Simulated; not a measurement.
# Monolayer NiSO (1T type, a generated structure): what a tunnelling microscope would see, part 3 of 3

Aim: relax monolayer NiSO (1T type, a generated structure), then simulate its STM images at several biases.

DFT PBE+D3(BJ), scalar-relativistic, plane waves, PAW. Earlier steps stand in the parts before.

### 6 Simulated images

Tersoff–Hamann simulation (s-wave tip); biases are sample biases. Zero bias lies in the gap, 0.19 eV above the top filled level.

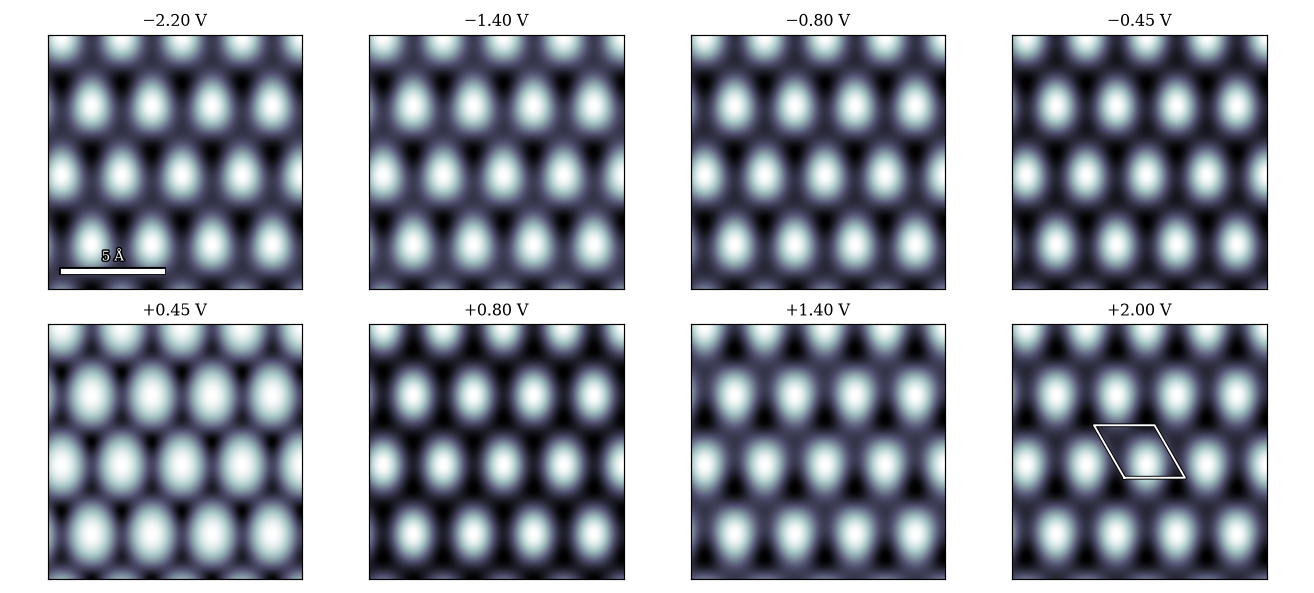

Constant-current images of monolayer NiSO (1T type, a generated structure) at 8 sample biases, each on its own colour scale; the last shows the surface cell.

How do the images change with bias?

| bias | set point (e/Å³) | corrugation | brightest over |
| --- | --- | --- | --- |
| −2.20 V | 6.5 × 10⁻⁶ | 15 pm | top O atoms |
| −1.40 V | 6.2 × 10⁻⁶ | 16 pm | top O atoms |
| −0.80 V | 5.6 × 10⁻⁶ | 14 pm | top O atoms |
| −0.45 V | 4.8 × 10⁻⁶ | 11 pm | top O atoms |
| +0.45 V | 1.5 × 10⁻⁷ | 57 pm | top O atoms |
| +0.80 V | 1.6 × 10⁻⁶ | 15 pm | top O atoms |
| +1.40 V | 3.4 × 10⁻⁶ | 17 pm | top O atoms |
| +2.00 V | 3.9 × 10⁻⁶ | 15 pm | top O atoms |

The slab has a gap of 0.36 eV on its k-mesh, so no current flows between −0.19 V and +0.17 V.

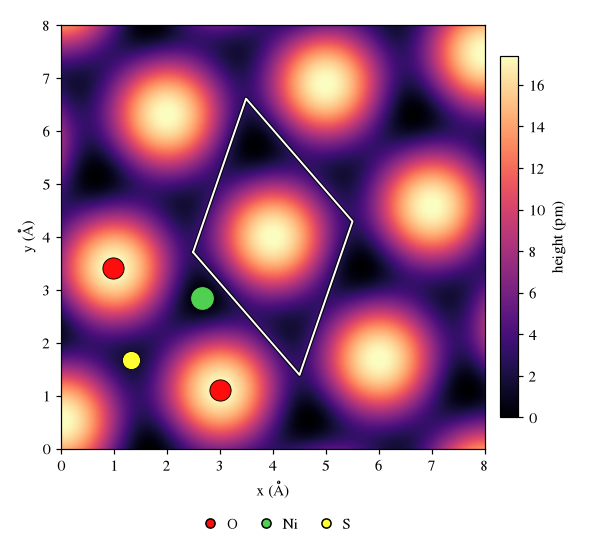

Constant-current image at a set point of 2.1 × 10⁻⁵ e/Å³, bias −0.45 V (filled states); exposed atoms are drawn over one corner and one cell is outlined.

The brightest spots lie over the top O atoms; the darkest points are over the Ni atoms about 0.9 Å below the slab's top atoms. The corrugation is 17 pm at a mean tip height of 3.0 Å.

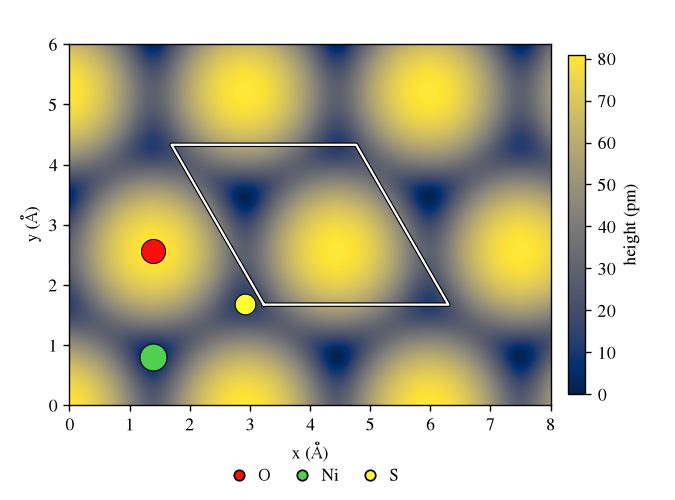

Constant-current image at a set point of 5.6 × 10⁻⁶ e/Å³, bias +0.45 V (empty states); exposed atoms are drawn over one corner and one cell is outlined.

The brightest spots lie over the top O atoms; the darkest points are over the Ni atoms about 0.9 Å below the slab's top atoms. The corrugation is 81 pm at a mean tip height of 2.4 Å.

### 7 Decay, spin and depth

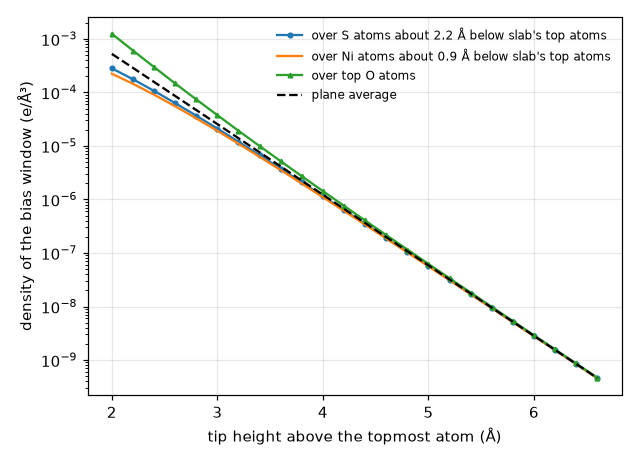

Approach curves over monolayer NiSO (1T type, a generated structure) at a sample bias of −0.80 V.

Estimate the decay constant and the apparent barrier, and compare with the vacuum level.

Near 4 Å the plane average falls as exp(−3.04 z/Å), a factor of 21 per ångström, which gives an apparent barrier of 8.8 eV (0.952 eV Å² times the slope squared). The vacuum level lies 7.81 eV above zero bias.

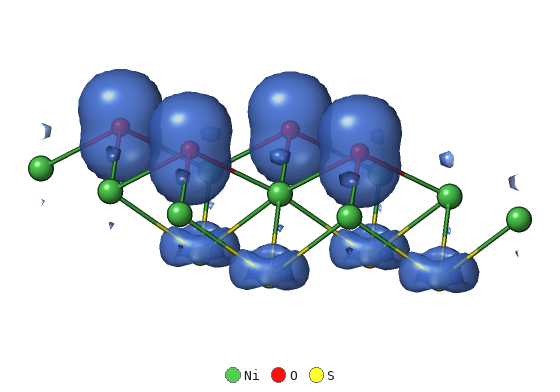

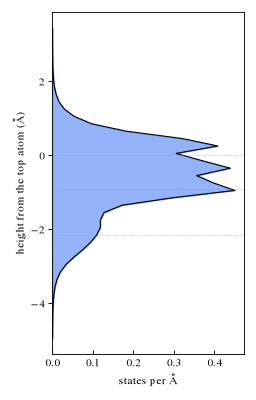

Density of all states between −0.45 and 0.00 eV from the zero of bias in the gap in monolayer NiSO (1T type, a generated structure): blue isosurface at 3.6 × 10⁻² e/Å³, seen from the side, and its sum over planes (dotted lines mark the atomic planes).

The density is that of the smooth PAW orbitals, smoothed near the nuclei.

How is this energy window spread over the atomic planes?

The window holds 0.93 states per cell. Shares by plane, top to bottom: O 46 %, Ni 39 %, S 15 %. 

### 8 Summary of results

The summary covers parts 1 to 3.

| quantity | value |
| --- | --- |
| vacuum level over zero bias, top face | 7.81 eV |
| gap of the slab on its mesh | 0.36 eV |
| corrugation at −0.45 V, tip 3.0 Å up | 17 pm |
| corrugation at +0.45 V, tip 2.4 Å up | 81 pm |

What this shows: At −0.45 V the brightest spots lie over the top O atoms; the darkest points are over the Ni atoms about 0.9 Å below the slab's top atoms. At +0.45 V the brightest spots lie over the top O atoms; the darkest points are over the Ni atoms about 0.9 Å below the slab's top atoms. The model has an s-wave tip and no tip-sample forces.

These are semilocal Kohn-Sham gaps, which aren't the measured quantity. Such gaps usually fall short of the measured ones.

Time and hardware: 3 timed runs behind this (inputs of 3 atoms) took 18 s to 5.7 min of wall time each, on one thread of Arm Neoverse V1. Of these: PBE+D3(BJ) relaxation, 18 s. Launch command: `dft run input.yaml --threads 1 --pin off --max-ram 2211MiB --backend cpu --events-out ev --progress --plain --runs-dir out`. The hosts were shared, and the program was a development build.
